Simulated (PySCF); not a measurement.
Excited-state calculation of C₈H₈CrGeO₃

C₈H₈CrGeO₃ (CrCp(GeH3)(CO)3), computed with TDDFT PBE0/def2-SVPD, vertical, gas phase, core orbitals frozen in the response (PySCF 2.14.0).

The geometry comes from this level: PBE0-D3(BJ)/def2-SVP. It belongs to a series of runs on one base structure; here: ligand: H to GeH3.

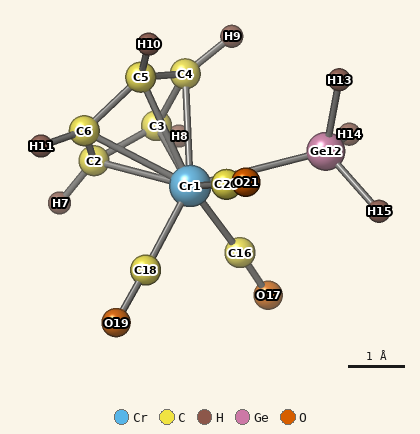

Figure 1. The structure as given in the input (ball-and-stick view, seen at a tilt; atoms are numbered from 1 in the order of the input). Sticks mark near contacts.

### Input file
```
{"job": {"kind": "uv", "xc": "PBE0", "basis": "def2-SVPD", "ip": false, "nstates": 15}, "charge": 0, "multiplicity": 1}
Cr    -0.380254     0.007019    -0.307031
C     -1.350814     0.759104     1.463363
C      0.021219     1.118540     1.517042
C      0.788284    -0.078310     1.544649
C     -0.109147    -1.179000     1.500337
C     -1.430774    -0.665510     1.451385
H     -2.191995     1.449851     1.439290
H      0.421485     2.131045     1.538097
H      1.872274    -0.141494     1.629757
H      0.171815    -2.231055     1.507988
H     -2.344614    -1.256347     1.417006
Ge     1.977164    -0.002062    -1.206811
H      2.730833    -1.263556    -0.717668
H      2.746920     1.223934    -0.656221
H      2.084043     0.032648    -2.745457
C     -0.112573     1.519319    -1.290076
O      0.010106     2.506989    -1.869778
C     -1.969581     0.022244    -1.196573
O     -2.985529     0.031849    -1.733223
C     -0.125501    -1.494044    -1.311720
O     -0.010111    -2.475174    -1.903926
```

The first line tells a small driver script what to run in PySCF; the rest is the geometry in Å.

Run as:
```bash
OMP_NUM_THREADS=2 python <driver script> task.json out
```

### Log
```
coarse grid: 91624 points
cycle   1  E = -3653.1509979984  dE =  3.618e+00  |g| = 3.464e+00  |ddm| = 1.371e+01
cycle   2  E = -3645.4100386692  dE =  7.741e+00  |g| = 6.043e+00  |ddm| = 1.934e+02
cycle   3  E = -3654.5249760600  dE = -9.115e+00  |g| = 1.603e+00  |ddm| = 1.933e+02
cycle   4  E = -3654.5194411180  dE =  5.535e-03  |g| = 1.645e+00  |ddm| = 4.938e+00
cycle   5  E = -3655.0165521848  dE = -4.971e-01  |g| = 2.946e-01  |ddm| = 1.834e+00
cycle   6  E = -3655.0314567129  dE = -1.490e-02  |g| = 1.065e-01  |ddm| = 1.064e+00
cycle   7  E = -3655.0332678832  dE = -1.811e-03  |g| = 3.896e-02  |ddm| = 3.403e-01
cycle   8  E = -3655.0336103278  dE = -3.424e-04  |g| = 8.282e-03  |ddm| = 1.612e-01
cycle   9  E = -3655.0336224166  dE = -1.209e-05  |g| = 4.557e-03  |ddm| = 3.182e-02
cycle  10  E = -3655.0336256990  dE = -3.282e-06  |g| = 1.887e-03  |ddm| = 1.301e-02
final grid: 192560 points
cycle  11  E = -3655.0336541808  dE =  4.767e-07  |g| = 3.649e-03  |ddm| = 5.643e-02
cycle  12  E = -3655.0336440412  dE =  1.014e-05  |g| = 8.314e-03  |ddm| = 2.508e-02
cycle  13  E = -3655.0336533640  dE = -9.323e-06  |g| = 4.551e-03  |ddm| = 1.823e-02
cycle  14  E = -3655.0336566993  dE = -3.335e-06  |g| = 3.161e-04  |ddm| = 6.048e-03
cycle  15  E = -3655.0336567149  dE = -1.559e-08  |g| = 7.296e-05  |ddm| = 9.427e-04
cycle  16  E = -3655.0336567160  dE = -1.039e-09  |g| = 4.377e-05  |ddm| = 2.729e-04
cycle  17  E = -3655.0336567163  dE = -3.856e-10  |g| = 1.431e-05  |ddm| = 1.082e-04
```

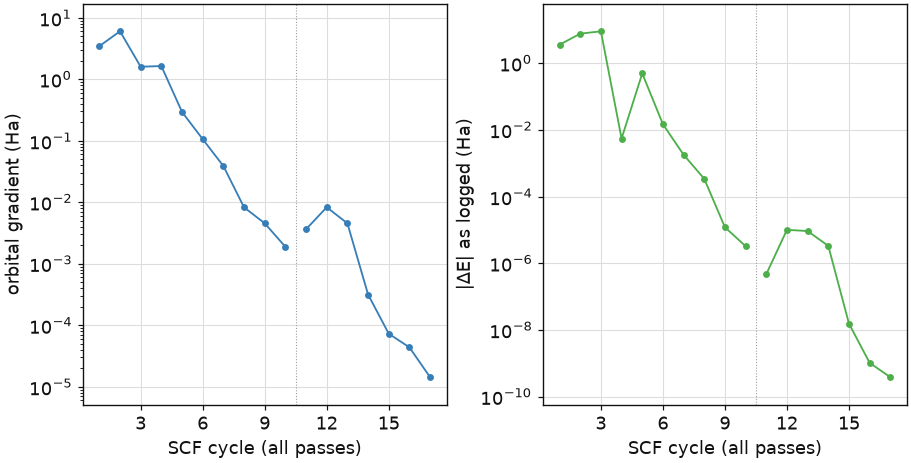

Figure 2. Convergence of the self-consistent field: orbital gradient and size of the energy change against the SCF cycle. The dotted line marks the change from a coarse to the final integration grid. The first 10 cycles use a coarse grid, the final grid takes over at cycle 11, and the field converges after 17 cycles in all.

```
converged SCF energy = -3655.0336567163

Static polarisability (au): isotropic 154.402, principal 146.858 150.446 165.903

Singlet excitations
state   eV       nm        f      main configurations
  1   3.6313    341.4   0.00228   H->L 0.76, H->L+7 0.10
  2   3.8164    324.9   0.00277   H-1->L 0.59, H->L+4 0.10, H->L+1 0.09
  3   3.9988    310.1   0.00052   H->L+1 0.31, H-1->L 0.29, H->L+4 0.18
  4   4.1797    296.6   0.00078   H-1->L+1 0.65, H-1->L+2 0.14, H-1->L+4 0.09
  5   4.3699    283.7   0.00093   H->L+2 0.60, H->L+4 0.12, H->L+1 0.10
  6   4.6777    265.1   0.00021   H-1->L+3 0.50, H->L+1 0.14, H-1->L+5 0.10
  7   4.7351    261.8   0.00498   H-1->L+2 0.46, H-1->L+1 0.23, H-2->L 0.10
  8   4.7674    260.1   0.00991   H->L+3 0.50, H-1->L+4 0.13, H-2->L 0.10
  9   4.9729    249.3   0.01537   H-1->L+4 0.25, H->L+7 0.18, H-2->L 0.10
 10   4.9868    248.6   0.00149   H-2->L+1 0.32, H-1->L+7 0.16, H-1->L+8 0.10
 11   4.9989    248.0   0.00926   H->L+4 0.30, H->L+1 0.15, H-2->L+1 0.14
 12   5.1472    240.9   0.00001   H-2->L+1 0.26, H-2->L+2 0.26, H-1->L+7 0.17
 13   5.1752    239.6   0.02129   H-2->L 0.38, H->L+8 0.16
 14   5.3566    231.5   0.02125   H->L+6 0.22, H->L+3 0.21, H->L+5 0.17
 15   5.4426    227.8   0.00807   H-1->L+7 0.26, H-1->L+8 0.22, H-2->L+2 0.13

Triplet excitations (Tamm-Dancoff, eV): 3.1752 3.3399 3.4730 3.6332
```

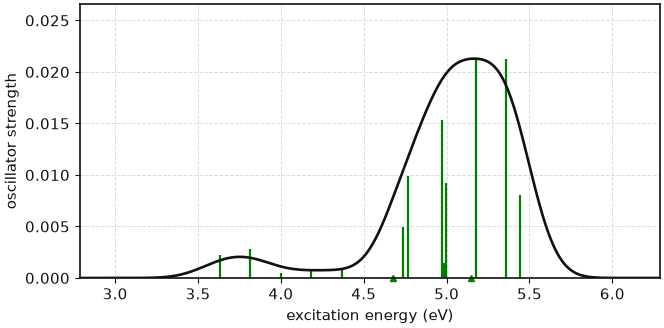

Figure 3. Computed excitations as sticks (degenerate states added up, dark ones marked on the axis), with a Gaussian envelope of 0.35 eV full width at half maximum, scaled to the tallest. Of the 15 states the lowest lies at 3.63 eV (f = 0.002); the strongest line is at 5.18 eV, or 240 nm (f = 0.021).

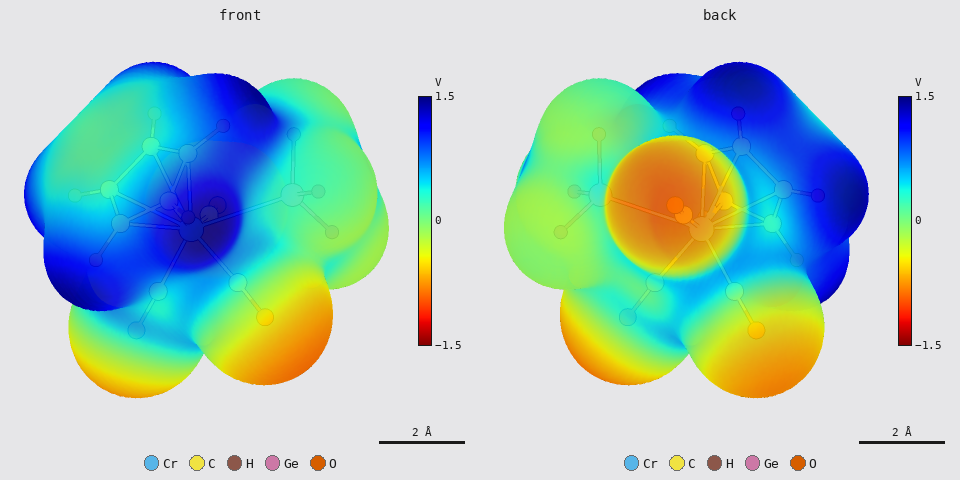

Figure 4. The electrostatic potential painted on the density surface at 0.002 e/bohr³, seen at a tilt and from behind; red is negative and blue positive.

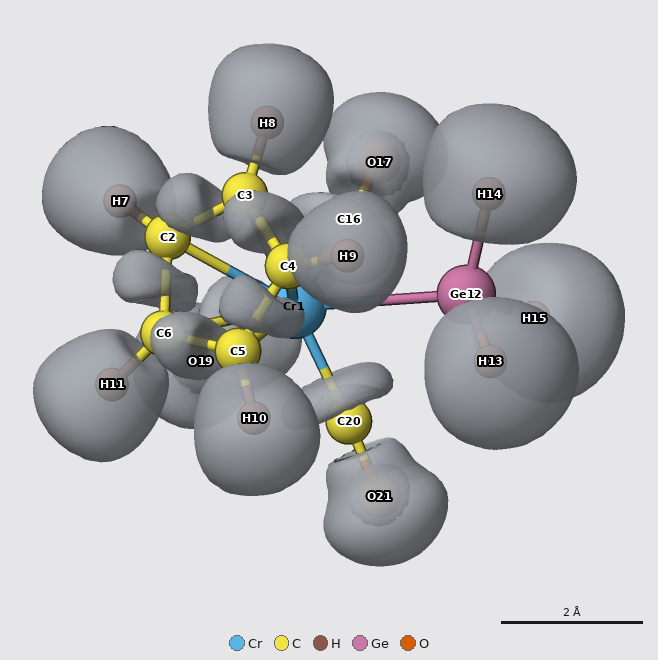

Figure 5. Isosurface of the ELF at 0.75 (grey), seen from the side. Core shells and regions of very low density are left out. Along the contacts the grid gives the following. C–O (1.15 Å): the ELF peaks at about 0.85 between the atoms (a multiple bond by its length, whose ELF region spreads away from the axis).

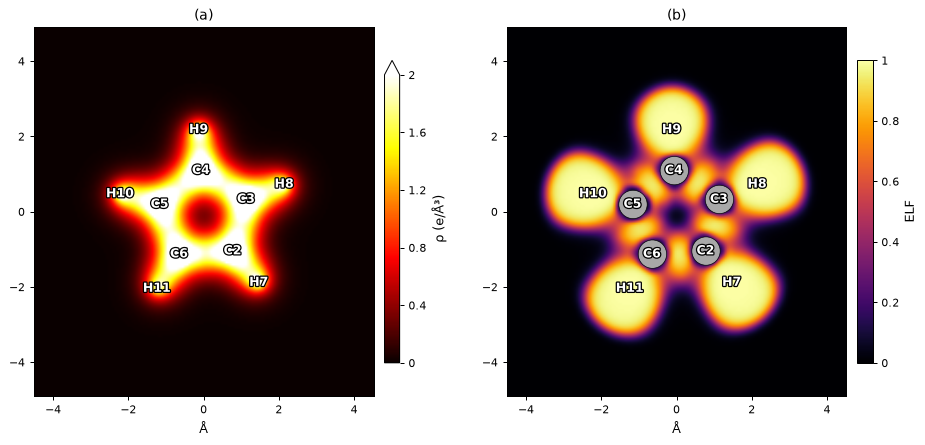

Figure 6. (a) total electron density; (b) electron localisation function on the plane of atoms C3, C4 and H9. Grey discs, where drawn, cover atomic cores. C–H (1.09 Å): ρ at the midpoint is about 2 e/Å³; the ELF climbs to about 1 towards the hydrogen, as it does in any bond to H (a covalent bond by its length).

### Key numbers

```json
{"quantity": "outcome", "value": "converged"}
{"quantity": "total energy", "value": "−3655.033657 hartree"}
{"quantity": "HOMO", "value": "−6.93 eV"}
{"quantity": "LUMO", "value": "−1.08 eV"}
{"quantity": "dipole moment", "value": "4.01 D"}
{"quantity": "mean polarisability", "value": "154.40 a.u."}
{"quantity": "lowest singlet excitation", "value": "3.63 eV"}
{"quantity": "hardware", "value": "2 CPU threads, shared host"}
{"quantity": "wall time", "value": "2.6 min (CPU time 5.8 min)"}
{"quantity": "peak memory", "value": "2.8 GiB"}
```

### Remarks

Spin–orbit coupling is left out, which matters for the heavy atoms.

Hardware used: 2 threads of AMD EPYC 7B13. The machine was shared with other jobs.
